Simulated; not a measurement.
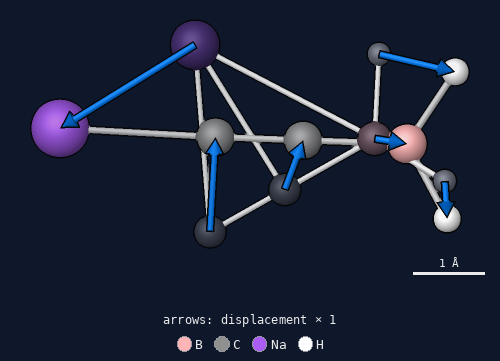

This is a relaxation of C₂H₂BNa. The starting structure is drawn faded, the final one solid; blue arrows show the displacements, at their true length. The two geometries are superimposed by the best rigid fit.

The picture is a ball-and-stick view, seen at a tilt.



Computed with an electronic-structure code, RKS PBE-D4/def2-SVP. Settings: force threshold 0.03 eV/Å; at most 250 steps.

What happened in the run?

Answer. The energy falls by 0.445 eV in 15 geometry steps. Largest force component: 3.7 eV/Å at the start, 0.0044 eV/Å at the end. The largest move after the best rigid fit is that of the Na atom, 2.27 Å. Largest moves by element: Na 2.27 Å, C 1.35 Å, H 1.11 Å, B 0.47 Å. Near-neighbour distances that change, for instance: H–Na 2.625 → 5.705 Å, B–Na 2.894 → 4.987 Å, C–Na 2.410 → 3.493 Å, C–Na 2.652 → 2.234 Å. Bonds break, among them: B–Na (2.89 → 4.99 Å), C–Na (2.41 → 3.49 Å). Bond angles that change, for instance: C–C–Na 65.2° → 178.9°.

Run time: the run behind this (6 atoms in its input) took 16 s (wall time) on 2 threads of Arm Neoverse V2. Command: `dft run in.yaml --threads 2 --pin off --events-out ev --progress --plain --max-ram 4352MiB`. The host was shared, so the time is rough. The program was a development build.
